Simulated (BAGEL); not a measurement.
# triplet C2H6Al+ at 4 levels

We compute a comparison of 4 runs (UHF/STO-3G, ROHF/6-31G*, UHF/6-31G*, ROHF/cc-pVDZ) of triplet C2H6Al+. 

The calculation is run with BAGEL 1.2.2.

## 1. The structure to begin with

The species is C2H6Al+ (9 atoms), meant as a triplet with charge +1. SMILES of the parent species: `[CH3][Al+][CH3]`. The shape comes from GFN2-xTB, which is rough for such elements, and wasn't checked as a minimum. That shape belongs to the parent species and isn't relaxed for this state.

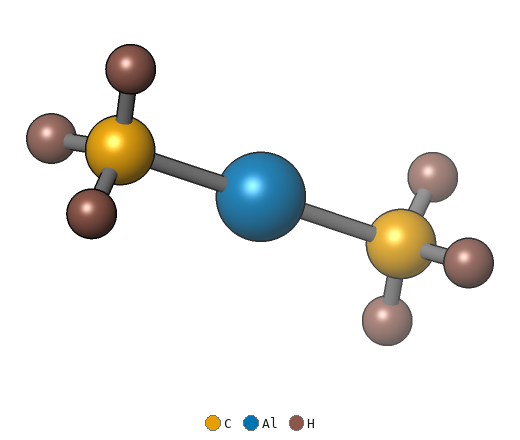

Viewed from a chosen angle; carbon amber, aluminium blue, hydrogen brown.

## 2. The energy at UHF/STO-3G (density fitting with qzvpp-jkfit) (run 1)

Contents of input.json:

```json
{ "bagel": [

{
  "title": "molecule",
  "basis": "sto-3g",
  "df_basis": "qzvpp-jkfit",
  "angstrom": true,
  "geometry": [
    { "atom": "C", "xyz": [      -0.941550,       1.347850,      -1.068930 ] },
    { "atom": "Al", "xyz": [      -0.004230,       0.001760,       0.006320 ] },
    { "atom": "C", "xyz": [       0.939420,      -1.347420,       1.071890 ] },
    { "atom": "H", "xyz": [      -1.889880,       0.953690,      -1.469360 ] },
    { "atom": "H", "xyz": [      -0.326200,       1.667250,      -1.925790 ] },
    { "atom": "H", "xyz": [      -1.178490,       2.246590,      -0.476510 ] },
    { "atom": "H", "xyz": [       1.248000,      -2.200620,       0.446120 ] },
    { "atom": "H", "xyz": [       0.304980,      -1.741360,       1.882450 ] },
    { "atom": "H", "xyz": [       1.847950,      -0.927740,       1.533820 ] }
  ]
},

{
  "title": "uhf",
  "charge": 1,
  "nopen": 2
},

{
  "title": "print",
  "file": "orbitals.molden",
  "orbitals": true
}

]}
```

On the command line:

```bash
BAGEL_NUM_THREADS=1 BAGEL input.json > input.out
```

Output:

```text
* using 1 threads per process

  ===============================================================
  ===============================================================

  *** Geometry ***

  { "atom" : "C", "xyz" : [     -1.779272,      2.547067,     -2.019985 ] },
  { "atom" : "Al", "xyz" : [     -0.007994,      0.003326,      0.011943 ] },
  { "atom" : "C", "xyz" : [      1.775247,     -2.546255,      2.025579 ] },
  { "atom" : "H", "xyz" : [     -3.571356,      1.802213,     -2.776688 ] },
  { "atom" : "H", "xyz" : [     -0.616429,      3.150646,     -3.639216 ] },
  { "atom" : "H", "xyz" : [     -2.227023,      4.245440,     -0.900473 ] },
  { "atom" : "H", "xyz" : [      2.358378,     -4.158569,      0.843045 ] },
  { "atom" : "H", "xyz" : [      0.576329,     -3.290693,      3.557315 ] },
  { "atom" : "H", "xyz" : [      3.492119,     -1.753175,      2.898500 ] },

  Number of auxiliary basis functions:      386

  Since a DF basis is specified, we compute 2- and 3-index integrals:
    o Being stored without compression. Storage requirement is 0.002 GB

  Number of basis functions:       25
  Number of electrons      :       31

    * METHOD: MOLECULE                             0.15

  *** Open-shell HF ***

  === Nuclear Repulsion ===
    87.2971896530

      * DIIS with orbital gradients will be used.

  === UHF iteration (sto-3g) ===
      0       -316.91027457          0.01996431           0.02
      1       -316.94009634          0.00524438           0.02
      2       -316.94401315          0.00227722           0.02
      3       -316.94527706          0.00043578           0.02
      4       -316.94543682          0.00012943           0.02
      5       -316.94549005          0.00004344           0.02
      6       -316.94550329          0.00003281           0.02
      7       -316.94551187          0.00002448           0.02
      8       -316.94551290          0.00002375           0.02
      9       -316.94551770          0.00002235           0.02
     10       -316.94553975          0.00001972           0.02
     11       -316.94554015          0.00001455           0.02
     12       -316.94554723          0.00001483           0.02
     13       -316.94554719          0.00000368           0.02
     14       -316.94554737          0.00000524           0.02
     15       -316.94554740          0.00000071           0.02
     16       -316.94554740          0.00000028           0.02
     17       -316.94554740          0.00000010           0.02
     18       -316.94554740          0.00000007           0.02
     19       -316.94554740          0.00000006           0.02
     20       -316.94554740          0.00000003           0.02
     21       -316.94554740          0.00000002           0.02
     22       -316.94554740          0.00000001           0.02
     23       -316.94554740          0.00000001           0.02
     24       -316.94554740          0.00000001           0.02
    * SCF iteration converged.

    * S^2 (UHF) is 2.0163

    * Permanent dipole moment:
           (   -0.039755,     0.030559,     0.071828) a.u.

    * METHOD: UHF                                  0.55

    * METHOD: PRINT                                0.00

  ===============================================================
```

Wall time 0.87 s (1 thread of Arm Neoverse N1, shared host); peak memory 0.082 GiB.

## 3. A single-point energy at ROHF/6-31G(d) (density fitting with qzvpp-jkfit, spherical functions) (run 2)

Contents of input.json:

```json
{ "bagel" : [

{
  "title" : "molecule",
  "basis" : "6-31gs.json",
  "df_basis" : "qzvpp-jkfit",
  "angstrom" : true,
  "geometry" : [
    { "atom" : "C", "xyz" : [      -0.941550,       1.347850,      -1.068930 ] },
    { "atom" : "Al", "xyz" : [      -0.004230,       0.001760,       0.006320 ] },
    { "atom" : "C", "xyz" : [       0.939420,      -1.347420,       1.071890 ] },
    { "atom" : "H", "xyz" : [      -1.889880,       0.953690,      -1.469360 ] },
    { "atom" : "H", "xyz" : [      -0.326200,       1.667250,      -1.925790 ] },
    { "atom" : "H", "xyz" : [      -1.178490,       2.246590,      -0.476510 ] },
    { "atom" : "H", "xyz" : [       1.248000,      -2.200620,       0.446120 ] },
    { "atom" : "H", "xyz" : [       0.304980,      -1.741360,       1.882450 ] },
    { "atom" : "H", "xyz" : [       1.847950,      -0.927740,       1.533820 ] }
  ]
},

{
  "title" : "rohf",
  "charge" : 1,
  "nopen" : 2
},

{
  "title" : "print",
  "file" : "orbitals.molden",
  "orbitals" : true
}

]}
```

The basis set 6-31G* is read from a file made from the Basis Set Exchange's data (not shown).

On the command line:

```bash
BAGEL_NUM_THREADS=1 BAGEL input.json > input.out
```

Output:

```text
* using 1 threads per process

  ===============================================================
  ===============================================================

  *** Geometry ***

  { "atom" : "C", "xyz" : [     -1.779272,      2.547067,     -2.019985 ] },
  { "atom" : "Al", "xyz" : [     -0.007994,      0.003326,      0.011943 ] },
  { "atom" : "C", "xyz" : [      1.775247,     -2.546255,      2.025579 ] },
  { "atom" : "H", "xyz" : [     -3.571356,      1.802213,     -2.776688 ] },
  { "atom" : "H", "xyz" : [     -0.616429,      3.150646,     -3.639216 ] },
  { "atom" : "H", "xyz" : [     -2.227023,      4.245440,     -0.900473 ] },
  { "atom" : "H", "xyz" : [      2.358378,     -4.158569,      0.843045 ] },
  { "atom" : "H", "xyz" : [      0.576329,     -3.290693,      3.557315 ] },
  { "atom" : "H", "xyz" : [      3.492119,     -1.753175,      2.898500 ] },

  Number of auxiliary basis functions:      386

  Since a DF basis is specified, we compute 2- and 3-index integrals:
    o Being stored without compression. Storage requirement is 0.010 GB

  Number of basis functions:       58
  Number of electrons      :       31

    * METHOD: MOLECULE                             0.20

  *** Open-shell HF ***

  === Nuclear Repulsion ===
    87.2971896530

      * DIIS with orbital gradients will be used.

  === ROHF iteration (6-31gs.json) ===
      0       -320.61856895          0.02574160           0.06
      1       -320.68170757          0.00868242           0.06
      2       -320.68985358          0.00352114           0.06
      3       -320.69152210          0.00138828           0.06
      4       -320.69194332          0.00037453           0.06
      5       -320.69214793          0.00008356           0.06
      6       -320.69223225          0.00002696           0.06
      7       -320.69224662          0.00000666           0.06
      8       -320.69225229          0.00000159           0.06
      9       -320.69225347          0.00000114           0.06
     10       -320.69225350          0.00000082           0.06
     11       -320.69225361          0.00000054           0.06
     12       -320.69225366          0.00000022           0.06
     13       -320.69225362          0.00000010           0.06
     14       -320.69225360          0.00000011           0.06
     15       -320.69225359          0.00000005           0.06
     16       -320.69225360          0.00000002           0.06
     17       -320.69225360          0.00000002           0.06
     18       -320.69225360          0.00000001           0.06
     19       -320.69225360          0.00000001           0.06
    * SCF iteration converged.

    * S^2 (ROHF) is 2.0000

    * Permanent dipole moment:
           (   -0.007491,     0.005965,     0.011636) a.u.

    * METHOD: ROHF                                 1.39

    * METHOD: PRINT                                0.01

  ===============================================================
```

Run time: 1.8 s. Hardware: 1 thread of Arm Neoverse N1, shared host; peak memory 0.082 GiB.

Run 3 isn't shown in full; the table further down has it.

## 4. A single-point energy at ROHF/cc-pVDZ (density fitting with qzvpp-jkfit) (run 4)

Contents of hf.json:

```json
{ "bagel": [

{
  "title": "molecule",
  "basis": "cc-pvdz.json",
  "df_basis": "qzvpp-jkfit",
  "angstrom": true,
  "geometry": [
    { "atom": "C", "xyz": [   -0.941550,    1.347850,   -1.068930 ] },
    { "atom": "Al", "xyz": [   -0.004230,    0.001760,    0.006320 ] },
    { "atom": "C", "xyz": [    0.939420,   -1.347420,    1.071890 ] },
    { "atom": "H", "xyz": [   -1.889880,    0.953690,   -1.469360 ] },
    { "atom": "H", "xyz": [   -0.326200,    1.667250,   -1.925790 ] },
    { "atom": "H", "xyz": [   -1.178490,    2.246590,   -0.476510 ] },
    { "atom": "H", "xyz": [    1.248000,   -2.200620,    0.446120 ] },
    { "atom": "H", "xyz": [    0.304980,   -1.741360,    1.882450 ] },
    { "atom": "H", "xyz": [    1.847950,   -0.927740,    1.533820 ] }
  ]
},
{ "title": "rohf", "charge": 1, "nopen": 2 },
{ "title": "print", "file": "orbitals.molden", "orbitals": true }

]}
```

The basis set cc-pVDZ is read from a file made from the Basis Set Exchange's data (not shown).

On the command line:

```bash
BAGEL_NUM_THREADS=1 BAGEL hf.json > hf.out
```

Output:

```text
* using 1 threads per process

  ===============================================================
  ===============================================================

  *** Geometry ***

  { "atom" : "C", "xyz" : [     -1.779272,      2.547067,     -2.019985 ] },
  { "atom" : "Al", "xyz" : [     -0.007994,      0.003326,      0.011943 ] },
  { "atom" : "C", "xyz" : [      1.775247,     -2.546255,      2.025579 ] },
  { "atom" : "H", "xyz" : [     -3.571356,      1.802213,     -2.776688 ] },
  { "atom" : "H", "xyz" : [     -0.616429,      3.150646,     -3.639216 ] },
  { "atom" : "H", "xyz" : [     -2.227023,      4.245440,     -0.900473 ] },
  { "atom" : "H", "xyz" : [      2.358378,     -4.158569,      0.843045 ] },
  { "atom" : "H", "xyz" : [      0.576329,     -3.290693,      3.557315 ] },
  { "atom" : "H", "xyz" : [      3.492119,     -1.753175,      2.898500 ] },

  Number of auxiliary basis functions:      386

  Since a DF basis is specified, we compute 2- and 3-index integrals:
    o Being stored without compression. Storage requirement is 0.018 GB

  Number of basis functions:       76
  Number of electrons      :       31

    * METHOD: MOLECULE                             0.22

  *** Open-shell HF ***

  === Nuclear Repulsion ===
    87.2971896530

      * DIIS with orbital gradients will be used.

  === ROHF iteration (cc-pvdz.json) ===
      0       -320.59207092          0.02313695           0.09
      1       -320.69355507          0.00971520           0.09
      2       -320.70768605          0.00388622           0.09
      3       -320.71047623          0.00139821           0.09
      4       -320.71113284          0.00035626           0.09
      5       -320.71144035          0.00011222           0.09
      6       -320.71150192          0.00002175           0.10
      7       -320.71153587          0.00000673           0.09
      8       -320.71154104          0.00000195           0.09
      9       -320.71154321          0.00000148           0.09
     10       -320.71154320          0.00000113           0.09
     11       -320.71154333          0.00000060           0.09
     12       -320.71154331          0.00000016           0.09
     13       -320.71154326          0.00000020           0.09
     14       -320.71154323          0.00000014           0.09
     15       -320.71154323          0.00000003           0.09
     16       -320.71154325          0.00000004           0.09
     17       -320.71154325          0.00000001           0.09
     18       -320.71154325          0.00000001           0.09
    * SCF iteration converged.

    * S^2 (ROHF) is 2.0000

    * Permanent dipole moment:
           (   -0.008318,     0.006327,     0.012773) a.u.

    * METHOD: ROHF                                 1.88

    * METHOD: PRINT                                0.03

  ===============================================================
```

Run time: 2.3 s. Hardware: 1 thread of Arm Neoverse N1, shared host; peak memory 0.087 GiB.

## 5. The series

| run | level | energy (Eh) | ⟨S²⟩ | wall time |
| --- | --- | --- | --- | --- |
| 1 | UHF/STO-3G (density fitting with qzvpp-jkfit) | -316.945547 | 2.016 | 0.87 s |
| 2 | ROHF/6-31G* (density fitting with qzvpp-jkfit, spherical functions) | -320.692254 | 2.000 | 1.8 s |
| 3 | UHF/6-31G* (density fitting with qzvpp-jkfit, spherical functions) | -320.698290 | 2.016 | 2.8 s |
| 4 | ROHF/cc-pVDZ (density fitting with qzvpp-jkfit) | -320.711543 | 2.000 | 2.3 s |

## 6. Summary of results

| quantity | value |
| --- | --- |
| run 4: total energy | -320.71154 Eh |
| run 4: ⟨S²⟩ | 2.000 |

In run 1 the basis is minimal, so the values are rough. All runs together took 7.7 s, the longest 2.8 s.
